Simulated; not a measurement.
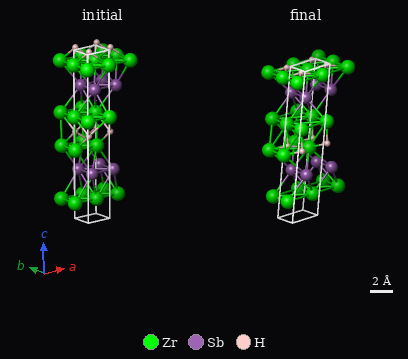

The structure of crystalline Zr2SbH (a generated structure, set up in P1) (coarse preliminary run) before (left) and after (right) a relaxation, at one scale.

Style: ball-and-stick. Shown: the cell of the calculation, reduced to other axes, repeated 2 × 2 × 1 with one cell outlined, slightly off an axis. Lengths and directions refer to the drawn axes.

The calculation used DFT PBE, scalar-relativistic, plane waves, PAW. Set-up: plane-wave cutoff 420 eV; k-point mesh 6 × 6 × 2; occupations gaussian; smearing width 0.2 eV; no spin polarisation; cell and atoms relaxed; force threshold 0.025 eV/Å; at most 60 steps.

Question: Summarise the run.

Answer: The run was cut off at its time limit before the relaxation converged, so the last structure is only a point on the way. Over 10 geometry steps the energy falls by 286 meV per atom. The largest force component goes from 1.4 to 0.086 eV/Å. The pressure goes from 2.41 to 0.25 GPa. An H atom moves most relative to the cell: 0.92 Å roughly along [−1 −3 −1]. Largest moves by element: H 0.92 Å, Sb 0.86 Å, Zr 0.85 Å. The drawn cell changes as follows: a 3.211 → 3.567 Å (+11.1 %), b 3.216 → 3.333 Å (+3.6 %), c 15.552 → 13.972 Å (−10.2 %), α 89.2° → 88.3°, β 88.3° → 79.1°, γ 60.5° → 63.9°; the volume changes by +4.7 %. Near-neighbour distances that change, for instance: H–Zr 2.459 → 4.242 Å, H–Zr 2.674 → 4.181 Å, H–Zr 2.467 → 3.868 Å, H–Zr 2.383 → 3.538 Å. New bonds form: Zr–Zr (4.19 → 3.12 Å), Zr–Zr (4.27 → 3.28 Å), Zr–Zr (4.31 → 3.16 Å). Bond angles that change, for instance: Zr–H–Zr 144.3° → 105.1°, Zr–H–Zr 84.9° → 122.0°, Zr–H–Zr 133.2° → 96.4°. The space group stays P1 (No. 1). Cost: 4.9 min on 1 thread of Arm Neoverse V2 (shared host), peak memory 0.49 GiB.
